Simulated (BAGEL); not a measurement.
# HNO3 (nitric acid): HF/6-31G(d) (density fitting with cc-pvqz-jkfit, spherical functions)

What is the energy change on altering one bond length of HNO3 (nitric acid) at HF/6-31G* (density fitting with cc-pvqz-jkfit, spherical functions)? 

The results are computed with BAGEL 1.2.2.

2 further runs of the same task are left out: 2 set aside as unsound or not needed.

**1. Starting point**

HNO3: 5 atoms, total charge 0, spin state singlet. SMILES: `O=[N+]([O-])O`. The shape is that of a PBE0-D4/def2-TZVP optimisation. This is one conformer, not always the lowest.

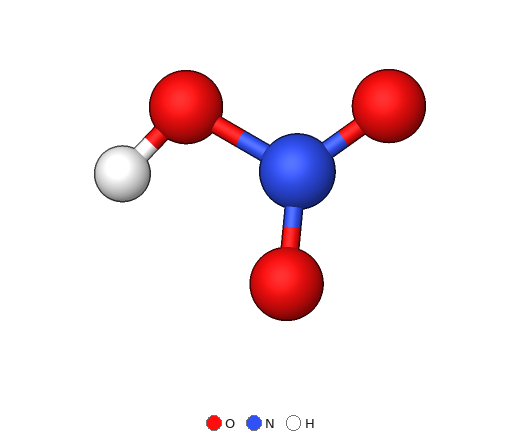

The structure, seen from a chosen angle (oxygen red, nitrogen blue, hydrogen white).

**2. The energy at HF/6-31G(d) (density fitting with cc-pvqz-jkfit, spherical functions)**

Contents of input.json:

```json
{ "bagel": [

{
  "title": "molecule",
  "basis": "6-31gs.json",
  "df_basis": "cc-pvqz-jkfit",
  "angstrom": true,
  "geometry": [
    { "atom": "O", "xyz": [       1.317870,      -0.315800,       0.746500 ] },
    { "atom": "N", "xyz": [       0.253090,      -0.279730,       0.226190 ] },
    { "atom": "O", "xyz": [      -0.596440,      -1.123960,       0.141450 ] },
    { "atom": "O", "xyz": [      -0.044080,       0.932950,      -0.373960 ] },
    { "atom": "H", "xyz": [      -0.930440,       0.786540,      -0.740170 ] }
  ]
},

{ "title": "hf" },

{ "title": "print", "file": "orbitals.molden", "orbitals": true }

]}
```

The basis set 6-31G* is read from a file made from the Basis Set Exchange's data (not shown).

Launch:

```console
$ BAGEL_NUM_THREADS=1 BAGEL input.json > input.out
```

Standard output:

```text
* using 1 threads per process

  ===============================================================
  ===============================================================

  *** Geometry ***

  { "atom" : "O", "xyz" : [      2.490413,     -0.596776,      1.410681 ] },
  { "atom" : "N", "xyz" : [      0.478271,     -0.528613,      0.427437 ] },
  { "atom" : "O", "xyz" : [     -1.127108,     -2.123977,      0.267302 ] },
  { "atom" : "O", "xyz" : [     -0.083299,      1.763020,     -0.706682 ] },
  { "atom" : "H", "xyz" : [     -1.758277,      1.486345,     -1.398719 ] },

  Number of auxiliary basis functions:      475

  Since a DF basis is specified, we compute 2- and 3-index integrals:
    o Being stored without compression. Storage requirement is 0.013 GB

  Number of basis functions:       58
  Number of electrons      :       32

    * METHOD: MOLECULE                             0.12

  *** RHF ***

  === Nuclear Repulsion ===
   127.6359633179

      * DIIS with orbital gradients will be used.

  === RHF iteration (6-31gs.json) ===
      0       -279.20798624          0.03429899           0.02
      1       -279.31961154          0.02666686           0.02
      2       -279.43650735          0.00230548           0.02
      3       -279.43836308          0.00093045           0.02
      4       -279.43872308          0.00031216           0.02
      5       -279.43878210          0.00016774           0.02
      6       -279.43879887          0.00006502           0.02
      7       -279.43880227          0.00003079           0.02
      8       -279.43880259          0.00001101           0.02
      9       -279.43880264          0.00000463           0.02
     10       -279.43880265          0.00000213           0.02
     11       -279.43880265          0.00000088           0.02
     12       -279.43880265          0.00000039           0.02
     13       -279.43880265          0.00000024           0.02
     14       -279.43880265          0.00000008           0.02
     15       -279.43880265          0.00000003           0.02
     16       -279.43880265          0.00000002           0.02
     17       -279.43880265          0.00000001           0.02
    * SCF iteration converged.

    * Permanent dipole moment:
           (    0.749131,    -0.514619,     0.551093) a.u.

    * METHOD: HF                                   0.39

    * METHOD: PRINT                                0.00

  ===============================================================
```

Run time: 0.85 s. Hardware: 1 thread of Intel Xeon 6975P-C (Granite Rapids), shared host; peak memory 0.08 GiB.

**3. The distorted shape, same level**

Contents of calc.json:

```json
{ "bagel" : [

{
  "title" : "molecule",
  "basis" : "6-31gs.json",
  "df_basis" : "cc-pvqz-jkfit",
  "angstrom" : true,
  "geometry" : [
    { "atom" : "O", "xyz" : [    1.997491,    0.359581,    0.814292 ] },
    { "atom" : "N", "xyz" : [    0.932711,    0.395651,    0.293982 ] },
    { "atom" : "O", "xyz" : [   -0.596440,   -1.123960,    0.141450 ] },
    { "atom" : "O", "xyz" : [    0.635541,    1.608331,   -0.306168 ] },
    { "atom" : "H", "xyz" : [   -0.250819,    1.461921,   -0.672378 ] }
  ]
},
{ "title" : "hf" },
{ "title" : "print", "file" : "orbitals.molden", "orbitals" : true }

]}
```

The basis set 6-31G* is read from a file made from the Basis Set Exchange's data (not shown).

Launch:

```console
$ BAGEL_NUM_THREADS=1 BAGEL calc.json > calc.out
```

Standard output:

```text
* using 1 threads per process

  ===============================================================
  ===============================================================

  *** Geometry ***

  { "atom" : "O", "xyz" : [      3.774711,      0.679510,      1.538789 ] },
  { "atom" : "N", "xyz" : [      1.762568,      0.747672,      0.555545 ] },
  { "atom" : "O", "xyz" : [     -1.127108,     -2.123977,      0.267302 ] },
  { "atom" : "O", "xyz" : [      1.200998,      3.039305,     -0.578574 ] },
  { "atom" : "H", "xyz" : [     -0.473979,      2.762630,     -1.270610 ] },

  Number of auxiliary basis functions:      475

  Since a DF basis is specified, we compute 2- and 3-index integrals:
    o Being stored without compression. Storage requirement is 0.013 GB

  Number of basis functions:       58
  Number of electrons      :       32

    * METHOD: MOLECULE                             0.12

  *** RHF ***

  === Nuclear Repulsion ===
   107.3566479299

      * DIIS with orbital gradients will be used.

  === RHF iteration (6-31gs.json) ===
      0       -278.55167625          0.04479645           0.02
      1       -275.84168894          0.08750061           0.02
      2       -279.04687581          0.02209115           0.02
      3       -279.23811398          0.00948920           0.02
      4       -279.28830690          0.00368944           0.02
      5       -279.30047363          0.00145110           0.02
      6       -279.30210144          0.00071778           0.02
      7       -279.30234182          0.00020580           0.02
      8       -279.30236872          0.00010999           0.02
      9       -279.30237790          0.00007900           0.02
     10       -279.30238280          0.00006357           0.02
     11       -279.30238923          0.00005494           0.02
     12       -279.30239840          0.00004856           0.02
     13       -279.30241007          0.00004098           0.02
     14       -279.30242270          0.00002507           0.02
     15       -279.30242871          0.00001255           0.02
     16       -279.30242930          0.00000553           0.02
     17       -279.30242934          0.00000266           0.02
     18       -279.30242935          0.00000096           0.02
     19       -279.30242935          0.00000060           0.02
     20       -279.30242935          0.00000028           0.02
     21       -279.30242935          0.00000017           0.02
     22       -279.30242935          0.00000014           0.02
     23       -279.30242935          0.00000012           0.02
     24       -279.30242935          0.00000011           0.02
     25       -279.30242935          0.00000008           0.02
     26       -279.30242935          0.00000006           0.02
     27       -279.30242935          0.00000003           0.02
     28       -279.30242935          0.00000001           0.02
     29       -279.30242935          0.00000001           0.02
    * SCF iteration converged.

    * Permanent dipole moment:
           (    0.635985,    -0.337668,     0.430280) a.u.

    * METHOD: HF                                   0.60

    * METHOD: PRINT                                0.00

  ===============================================================
```

It took 1 s on 1 thread of Intel Xeon 6975P-C (Granite Rapids), shared host; peak memory 0.08 GiB.

**4. Summary of results**

Level: HF/6-31G* (density fitting with cc-pvqz-jkfit, spherical functions).

| quantity | value |
| --- | --- |
| first shape: total energy | -279.43880 Eh |
| first shape: dipole moment | 2.70 D |
| first shape: HOMO energy | -13.48 eV |
| first shape: LUMO energy | 2.77 eV |
| first shape: HOMO–LUMO gap | 16.25 eV |
| distorted shape: total energy | -279.30243 Eh |
| distorted shape: dipole moment | 2.13 D |
| distorted shape: HOMO energy | -13.06 eV |
| distorted shape: LUMO energy | 1.24 eV |
| distorted shape: HOMO–LUMO gap | 14.30 eV |
| energy change with the N2–O3 bond stretched from 1.201 to 2.161 Å | 3.711 eV |

With the N2–O3 bond stretched from 1.201 to 2.161 Å the energy rises by 3.71 eV (358 kJ/mol). The first shape isn't relaxed at this level, so the change isn't measured from a minimum. A restricted reference can't describe the breaking bond well at this length.
